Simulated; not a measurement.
## Si4H10: geometry relaxation

The run: geometry relaxation of Si4H10, SMILES [SiH3][SiH]([SiH3])[SiH3]. Method and program: B3LYP/6-31G*, RKS.

The geometry comes from this level: PBE0-D4/def2-TZVP. Figures and captions count atoms from 1; the log counts them from 0 in places.

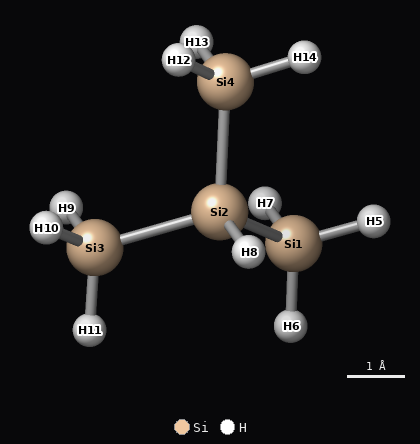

Fig. 1: The structure as given in the input (ball-and-stick view, seen at a tilt; atoms are numbered from 1 in the order of the input). Bond lengths as drawn: H–Si 1.49 Å and Si–Si 2.34 Å.

Summary

- outcome: converged
- total energy: −1163.984339 hartree
- basis functions: 96
- largest force: 0.000 eV/Å
- SCF solution under orbital rotations: stable
- HOMO: −7.75 eV
- LUMO: −0.17 eV
- dipole moment: 0.09 D
- hardware: 1 thread of Arm Neoverse V1, 24 GiB of memory available, shared host
- wall time: 51 s
- peak memory: 0.22 GiB

Input file
```yaml
crystal:
  periodic: [false, false, false]
  atoms:
    - {symbol: Si, position_ang: [-1.586600, 0.449770, -1.468220]}
    - {symbol: Si, position_ang: [-0.437700, -0.033320, 0.509060]}
    - {symbol: Si, position_ang: [1.124000, 1.651140, 0.941090]}
    - {symbol: Si, position_ang: [0.660040, -2.085920, 0.297480]}
    - {symbol: H, position_ang: [-2.588800, -0.607930, -1.768740]}
    - {symbol: H, position_ang: [-2.287510, 1.758070, -1.365710]}
    - {symbol: H, position_ang: [-0.615640, 0.517850, -2.593590]}
    - {symbol: H, position_ang: [-1.409520, -0.107160, 1.639330]}
    - {symbol: H, position_ang: [2.091010, 1.722300, -0.187470]}
    - {symbol: H, position_ang: [1.875310, 1.366450, 2.193260]}
    - {symbol: H, position_ang: [0.452630, 2.971990, 1.075490]}
    - {symbol: H, position_ang: [1.404530, -2.417500, 1.542160]}
    - {symbol: H, position_ang: [1.628750, -2.008150, -0.829180]}
    - {symbol: H, position_ang: [-0.310500, -3.177580, 0.015050]}
basis:
  gaussian: {orbitals: "6-31G*"}
hamiltonian: {xc: {name: B3LYP}}
relax: {f_tol: 0.002}
output: {orbitals: {seedname: orbitals}}
```

Launched with:
```bash
dft run job.yaml --threads 1 --pin off --max-ram 3480MiB --events-out events.jsonl --progress --plain --runs-dir runs
```

Output
```
The last accepted step is kept in runs//last_step.txt (removed where the run ends without a failure and the disk answers)
Functional definition: B3LYP
  name "B3LYP"
  parameter a0 = 0.2
  parameter ax = 0.72
  parameter ac = 0.81
  exchange = (1 - a0 - ax)*slater_x + ax*b88_x + a0*exact_x
  correlation = (1 - ac)*vwn_rpa_c + ac*lyp_c
1032 factors; integrals over basis functions are off by at most 7.1e-4 eV
mean field evaluation 1: about -31672.8954 eV, gradient 1.2e1 eV
mean field evaluation 2: about -31673.4783 eV, gradient 5.6e0 eV
mean field evaluation 4: about -31673.6015 eV, gradient 3.9e-1 eV
mean field evaluation 8: about -31673.6154 eV, gradient 1.5e-2 eV
mean field -31673.61544024 eV, -1163.9838982810 hartree, gradient 3.0e-5 eV, S^2 0.000000; 0 other end points of the search recorded, 0 dependent functions left out
the calculation of the forces begins
reference -31673.61576713 eV, -1163.9839102941 hartree; 33, 33 occupied and 63, 63 virtual orbitals, 1032 factors
relax step   1: F+E_penalty+E_count = -31673.61544024 eV  Δ(F+E_penalty+E_count) = +0.000e0 eV  max|allowed force component| = 1.028e-1 eV/Å  Δτ_max = 0.0000 Å  (22 SCF iters, accepted)
these checks for a lower state are left out or cut short: starts, cluster_reference, orbital_swaps, neighbouring_geometries, increment
1032 factors; integrals over basis functions are off by at most 7.2e-4 eV
mean field evaluation 16: about -31673.6113 eV, gradient 2.5e-3 eV
mean field -31673.62395176 eV, -1163.9842110737 hartree, gradient 1.8e-5 eV, S^2 0.000000; 0 other end points of the search recorded, 0 dependent functions left out
the calculation of the forces begins
reference -31673.62428054 eV, -1163.9842231563 hartree; 33, 33 occupied and 63, 63 virtual orbitals, 1032 factors
relax step   2: F+E_penalty+E_count = -31673.62395176 eV  Δ(F+E_penalty+E_count) = -8.512e-3 eV  max|allowed force component| = 6.791e-2 eV/Å  Δτ_max = 0.0447 Å  (27 SCF iters, accepted)
these checks for a lower state are left out or cut short: starts, cluster_reference, orbital_swaps, neighbouring_geometries, increment
1032 factors; integrals over basis functions are off by at most 7.1e-4 eV
mean field -31673.62552156 eV, -1163.9842687630 hartree, gradient 2.0e-5 eV, S^2 0.000000; 0 other end points of the search recorded, 0 dependent functions left out
the calculation of the forces begins
reference -31673.62585044 eV, -1163.9842808490 hartree; 33, 33 occupied and 63, 63 virtual orbitals, 1032 factors
relax step   3: F+E_penalty+E_count = -31673.62552156 eV  Δ(F+E_penalty+E_count) = -1.570e-3 eV  max|allowed force component| = 2.465e-2 eV/Å  Δτ_max = 0.0094 Å  (20 SCF iters, accepted)
these checks for a lower state are left out or cut short: starts, cluster_reference, orbital_swaps, neighbouring_geometries, increment
1032 factors; integrals over basis functions are off by at most 7.1e-4 eV
mean field evaluation 32: about -31673.6268 eV, gradient 1.2e-4 eV
mean field -31673.62675212 eV, -1163.9843139850 hartree, gradient 1.8e-5 eV, S^2 0.000000; 0 other end points of the search recorded, 0 dependent functions left out
the calculation of the forces begins
reference -31673.62708155 eV, -1163.9843260915 hartree; 33, 33 occupied and 63, 63 virtual orbitals, 1032 factors
relax step   4: F+E_penalty+E_count = -31673.62675212 eV  Δ(F+E_penalty+E_count) = -1.231e-3 eV  max|allowed force component| = 1.623e-2 eV/Å  Δτ_max = 0.0285 Å  (26 SCF iters, accepted)
these checks for a lower state are left out or cut short: starts, cluster_reference, orbital_swaps, neighbouring_geometries, increment
1032 factors; integrals over basis functions are off by at most 7.1e-4 eV
mean field -31673.62709516 eV, -1163.9843265915 hartree, gradient 1.8e-5 eV, S^2 0.000000; 0 other end points of the search recorded, 0 dependent functions left out
the calculation of the forces begins
reference -31673.62742516 eV, -1163.9843387188 hartree; 33, 33 occupied and 63, 63 virtual orbitals, 1032 factors
relax step   5: F+E_penalty+E_count = -31673.62709516 eV  Δ(F+E_penalty+E_count) = -3.430e-4 eV  max|allowed force component| = 7.944e-3 eV/Å  Δτ_max = 0.0277 Å  (26 SCF iters, accepted)
these checks for a lower state are left out or cut short: starts, cluster_reference, orbital_swaps, neighbouring_geometries, increment
1032 factors; integrals over basis functions are off by at most 7.1e-4 eV
mean field -31673.62709776 eV, -1163.9843266871 hartree, gradient 3.0e-5 eV, S^2 0.000000; 0 other end points of the search recorded, 0 dependent functions left out
the calculation of the forces begins
reference -31673.62742777 eV, -1163.9843388149 hartree; 33, 33 occupied and 63, 63 virtual orbitals, 1032 factors
relax step   6: F+E_penalty+E_count = -31673.62709776 eV  Δ(F+E_penalty+E_count) = -2.601e-6 eV  max|allowed force component| = 5.705e-3 eV/Å  Δτ_max = 0.0018 Å  (17 SCF iters, accepted)
these checks for a lower state are left out or cut short: starts, cluster_reference, orbital_swaps, neighbouring_geometries, increment
1032 factors; integrals over basis functions are off by at most 7.1e-4 eV
mean field -31673.62710747 eV, -1163.9843270440 hartree, gradient 3.0e-5 eV, S^2 0.000000; 0 other end points of the search recorded, 0 dependent functions left out
the calculation of the forces begins
reference -31673.62743746 eV, -1163.9843391709 hartree; 33, 33 occupied and 63, 63 virtual orbitals, 1032 factors
relax step   7: F+E_penalty+E_count = -31673.62710747 eV  Δ(F+E_penalty+E_count) = -9.712e-6 eV  max|allowed force component| = 8.958e-5 eV/Å  Δτ_max = 0.0011 Å  (17 SCF iters, accepted)
1032 factors; integrals over basis functions are off by at most 7.1e-4 eV
mean field evaluation 64: about -31673.6271 eV, gradient 3.1e-5 eV
```

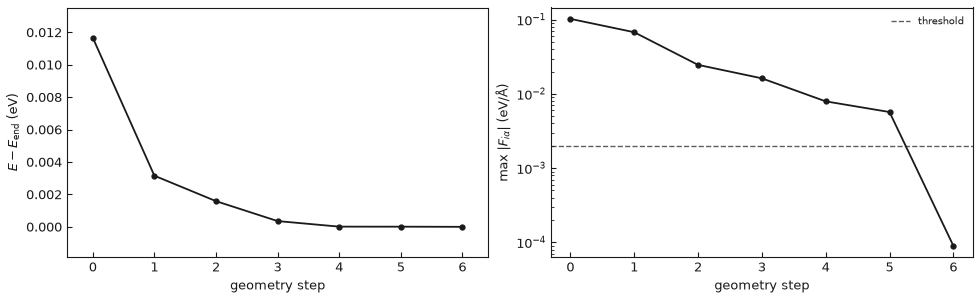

Fig. 2: Progress of the relaxation, step by step (the first geometry is step 0 here and step 1 in the log).

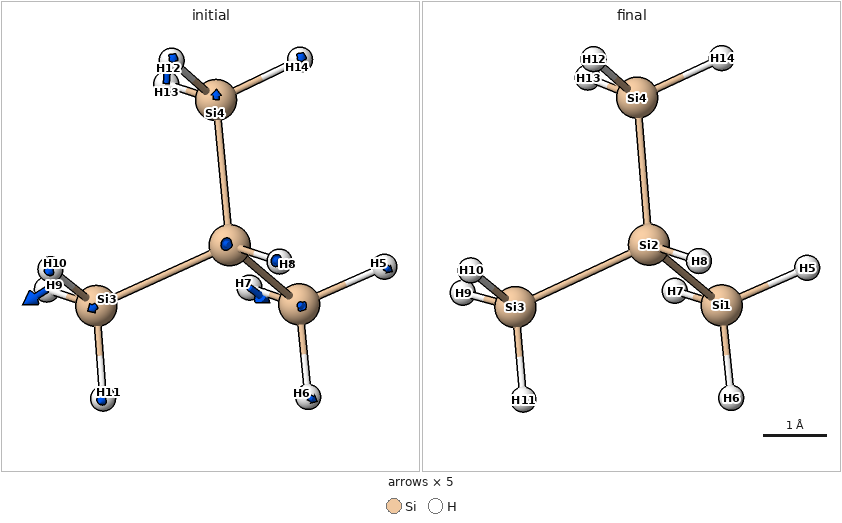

Fig. 3: Before (left) and after (right) the relaxation, at one scale (ball-and-stick view, seen at a tilt). The blue arrows give the displacements, magnified 5 times. The largest moves after the best rigid fit, 0.10 Å, are those of H7, H9 and H13. Largest moves by element: H 0.10 Å, Si 0.05 Å. Among the contacts that change: Si1–Si2 2.337 → 2.357 Å. The energy falls by 0.012 eV in 6 geometry steps. Largest force component: 0.1 eV/Å at the start, under 0.0001 eV/Å at the end. (Atoms are counted from 1 in the order of the input.)

```
mean field -31673.62710747 eV, -1163.9843270440 hartree, gradient 3.0e-5 eV, S^2 0.000000; 1 other end points of the search recorded, 0 dependent functions left out
the calculation of the forces begins
reference -31673.62743746 eV, -1163.9843391709 hartree; 33, 33 occupied and 63, 63 virtual orbitals, 1032 factors
Total energy: -31673.62743746 eV, -1163.9843391709 hartree
Atom 0 at    -1.612360     0.457417    -1.493880 Å, force    -0.000034     0.000030    -0.000045 eV/Å
Atom 1 at    -0.404706    -0.030751     0.470768 Å, force    -0.000014     0.000023    -0.000008 eV/Å
Atom 2 at     1.143791     1.679004     0.955895 Å, force     0.000024     0.000058     0.000019 eV/Å
Atom 3 at     0.671712    -2.121019     0.301800 Å, force    -0.000015    -0.000080     0.000045 eV/Å
Atom 4 at    -2.621064    -0.602466    -1.772268 Å, force     0.000017    -0.000037    -0.000044 eV/Å
Atom 5 at    -2.322376     1.760707    -1.368753 Å, force    -0.000090    -0.000018    -0.000003 eV/Å
Atom 6 at    -0.689192     0.539818    -2.659709 Å, force     0.000042     0.000063    -0.000029 eV/Å
Atom 7 at    -1.378639    -0.104638     1.603351 Å, force    -0.000028    -0.000003     0.000044 eV/Å
Atom 8 at     2.141373     1.798530    -0.143528 Å, force     0.000024     0.000003    -0.000047 eV/Å
Atom 9 at     1.875908     1.387260     2.219710 Å, force     0.000025    -0.000005     0.000014 eV/Å
Atom 10 at     0.454441     2.990924     1.104235 Å, force     0.000028     0.000038     0.000044 eV/Å
Atom 11 at     1.398317    -2.445612     1.560774 Å, force     0.000017    -0.000023     0.000019 eV/Å
Atom 12 at     1.657747    -2.104569    -0.814287 Å, force     0.000013    -0.000006    -0.000045 eV/Å
Atom 13 at    -0.314954    -3.204595     0.035901 Å, force    -0.000010    -0.000042     0.000036 eV/Å
Dipole moment:    -0.012684    -0.000982     0.014826 e Å
```

Trajectory as extended XYZ (Å, eV, eV/Å), 7 frames, from step=1 to step=7
```
14
Properties=species:S:1:pos:R:3:forces:R:3 step=1 energy=-31673.61544
Si   -1.5866    0.4498   -1.4682   -0.0815   0.0219  -0.0685
Si   -0.4377   -0.0333    0.5091   -0.0541  -0.0042   0.0630
Si    1.1240    1.6511    0.9411    0.0519   0.0809   0.0504
Si    0.6600   -2.0859    0.2975    0.0291  -0.1028   0.0190
H    -2.5888   -0.6079   -1.7687   -0.0290  -0.0051  -0.0345
H    -2.2875    1.7581   -1.3657   -0.0257   0.0230  -0.0297
H    -0.6156    0.5179   -2.5936   -0.0080   0.0083  -0.0422
H    -1.4095   -0.1072    1.6393   -0.0258  -0.0020   0.0299
H     2.0910    1.7223   -0.1875    0.0343   0.0270  -0.0050
H     1.8753    1.3664    2.1933    0.0333   0.0226   0.0209
H     0.4526    2.9720    1.0755    0.0166   0.0416   0.0078
H     1.4045   -2.4175    1.5422    0.0262  -0.0356   0.0109
H     1.6287   -2.0082   -0.8292    0.0271  -0.0312  -0.0150
H    -0.3105   -3.1776    0.0150    0.0057  -0.0444  -0.0071
14
Properties=species:S:1:pos:R:3:forces:R:3 step=2 energy=-31673.62395
Si   -1.6105    0.4548   -1.4801    0.0046   0.0109  -0.0679
Si   -0.4292   -0.0327    0.4992   -0.0335  -0.0025   0.0393
Si    1.1325    1.6705    0.9580    0.0555   0.0338  -0.0222
Si    0.6631   -2.1113    0.3068    0.0468  -0.0367  -0.0345
H    -2.6174   -0.5960   -1.7949    0.0014  -0.0191   0.0290
H    -2.3172    1.7626   -1.3931    0.0046   0.0076   0.0336
H    -0.6522    0.5267   -2.6177    0.0033   0.0018  -0.0128
H    -1.4022   -0.1066    1.6307   -0.0108  -0.0008   0.0126
H     2.1089    1.7552   -0.1632    0.0106   0.0050  -0.0064
H     1.8935    1.3991    2.2088   -0.0173  -0.0274   0.0122
H     0.4753    2.9996    1.0946   -0.0334  -0.0093  -0.0003
H     1.4139   -2.4569    1.5454   -0.0110   0.0252   0.0213
H     1.6374   -2.0505   -0.8177    0.0094  -0.0051  -0.0081
H    -0.2959   -3.2145    0.0231   -0.0303   0.0165   0.0041
14
Properties=species:S:1:pos:R:3:forces:R:3 step=3 energy=-31673.62552
Si   -1.6069    0.4548   -1.4826   -0.0015   0.0017  -0.0088
Si   -0.4322   -0.0329    0.5026    0.0212   0.0016  -0.0247
Si    1.1348    1.6699    0.9544    0.0071   0.0055  -0.0012
Si    0.6655   -2.1100    0.3034    0.0057  -0.0063  -0.0031
H    -2.6129   -0.6002   -1.7877   -0.0012  -0.0021   0.0088
H    -2.3123    1.7629   -1.3851   -0.0012  -0.0008   0.0091
H    -0.6511    0.5274   -2.6228   -0.0034   0.0006  -0.0006
H    -1.4056   -0.1069    1.6347    0.0008   0.0001  -0.0010
H     2.1132    1.7574   -0.1655    0.0003   0.0022   0.0027
H     1.8890    1.3910    2.2080   -0.0070  -0.0046   0.0037
H     0.4680    2.9946    1.0917   -0.0078  -0.0037   0.0032
H     1.4113   -2.4481    1.5474   -0.0059   0.0046   0.0053
H     1.6410   -2.0528   -0.8208   -0.0003  -0.0030   0.0018
H    -0.3017   -3.2072    0.0223   -0.0069   0.0042   0.0046
14
Properties=species:S:1:pos:R:3:forces:R:3 step=4 energy=-31673.62675
Si   -1.6094    0.4562   -1.4890   -0.0145  -0.0004   0.0128
Si   -0.4167   -0.0317    0.4847   -0.0040  -0.0003   0.0046
Si    1.1399    1.6748    0.9547   -0.0111   0.0011   0.0157
Si    0.6692   -2.1158    0.3021   -0.0118  -0.0035   0.0149
H    -2.6171   -0.6019   -1.7786    0.0019   0.0032   0.0024
H    -2.3172    1.7620   -1.3755    0.0008  -0.0041   0.0012
H    -0.6711    0.5338   -2.6418    0.0069   0.0020  -0.0162
H    -1.3910   -0.1057    1.6177    0.0103   0.0008  -0.0120
H     2.1277    1.7788   -0.1539    0.0136   0.0049  -0.0103
H     1.8816    1.3882    2.2144   -0.0035   0.0008  -0.0023
H     0.4598    2.9923    1.0981    0.0008  -0.0042   0.0011
H     1.4042   -2.4460    1.5550   -0.0036   0.0009  -0.0023
H     1.6496   -2.0797   -0.8173    0.0124  -0.0043  -0.0119
H    -0.3095   -3.2052    0.0294    0.0017   0.0033   0.0024
14
Properties=species:S:1:pos:R:3:forces:R:3 step=5 energy=-31673.62709
Si   -1.6122    0.4574   -1.4940   -0.0079   0.0009   0.0011
Si   -0.4049   -0.0308    0.4710    0.0010   0.0001  -0.0013
Si    1.1439    1.6790    0.9557   -0.0013   0.0038   0.0070
Si    0.6719   -2.1210    0.3016   -0.0025  -0.0055   0.0054
H    -2.6214   -0.6022   -1.7723    0.0016   0.0003   0.0010
H    -2.3225    1.7607   -1.3690    0.0013  -0.0011   0.0008
H    -0.6902    0.5400   -2.6606    0.0039  -0.0004  -0.0001
H    -1.3791   -0.1047    1.6039    0.0044   0.0003  -0.0051
H     2.1421    1.7996   -0.1429    0.0003  -0.0021  -0.0033
H     1.8759    1.3876    2.2198   -0.0010  -0.0009  -0.0013
H     0.4546    2.9910    1.1044   -0.0002  -0.0018  -0.0007
H     1.3983   -2.4460    1.5607   -0.0008   0.0014  -0.0010
H     1.6582   -2.1059   -0.8141    0.0008   0.0029  -0.0024
H    -0.3147   -3.2048    0.0360    0.0002   0.0019   0.0000
14
Properties=species:S:1:pos:R:3:forces:R:3 step=6 energy=-31673.62710
Si   -1.6127    0.4575   -1.4941    0.0057  -0.0010   0.0013
Si   -0.4040   -0.0307    0.4700   -0.0023  -0.0001   0.0026
Si    1.1440    1.6793    0.9561   -0.0008  -0.0039  -0.0044
Si    0.6718   -2.1214    0.3019    0.0003   0.0052  -0.0029
H    -2.6212   -0.6027   -1.7719    0.0000   0.0011  -0.0010
H    -2.3225    1.7609   -1.3684   -0.0003  -0.0008  -0.0012
H    -0.6890    0.5398   -2.6597   -0.0035   0.0005  -0.0001
H    -1.3779   -0.1046    1.6025   -0.0017  -0.0001   0.0019
H     2.1413    1.7984   -0.1437   -0.0001   0.0020   0.0030
H     1.8757    1.3870    2.2200    0.0004   0.0013  -0.0007
H     0.4540    2.9910    1.1044    0.0015   0.0000   0.0002
H     1.3982   -2.4455    1.5612    0.0000  -0.0010  -0.0010
H     1.6578   -2.1044   -0.8144   -0.0007  -0.0028   0.0021
H    -0.3154   -3.2046    0.0360    0.0014  -0.0004   0.0002
14
Properties=species:S:1:pos:R:3:forces:R:3 step=7 energy=-31673.62711
Si   -1.6124    0.4574   -1.4939    0.0000   0.0000   0.0000
Si   -0.4047   -0.0308    0.4708    0.0000   0.0000   0.0000
Si    1.1438    1.6790    0.9559    0.0000   0.0001   0.0000
Si    0.6717   -2.1210    0.3018    0.0000  -0.0001   0.0000
H    -2.6211   -0.6025   -1.7723    0.0000   0.0000   0.0000
H    -2.3224    1.7607   -1.3688   -0.0001   0.0000   0.0000
H    -0.6892    0.5398   -2.6597    0.0000   0.0001   0.0000
H    -1.3786   -0.1046    1.6034    0.0000   0.0000   0.0000
H     2.1414    1.7985   -0.1435    0.0000   0.0000   0.0000
H     1.8759    1.3873    2.2197    0.0000   0.0000   0.0000
H     0.4544    2.9909    1.1042    0.0000   0.0000   0.0000
H     1.3983   -2.4456    1.5608    0.0000   0.0000   0.0000
H     1.6577   -2.1046   -0.8143    0.0000   0.0000   0.0000
H    -0.3150   -3.2046    0.0359    0.0000   0.0000   0.0000
```

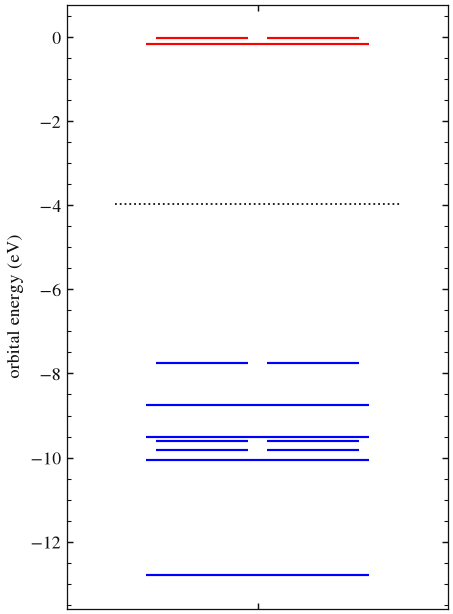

Fig. 4: Orbital energies near the frontier; the dotted line parts filled from empty levels, and levels within 0.02 eV of each other stand side by side. Highest filled −7.75 eV, lowest empty −0.17 eV, 7.58 eV apart.
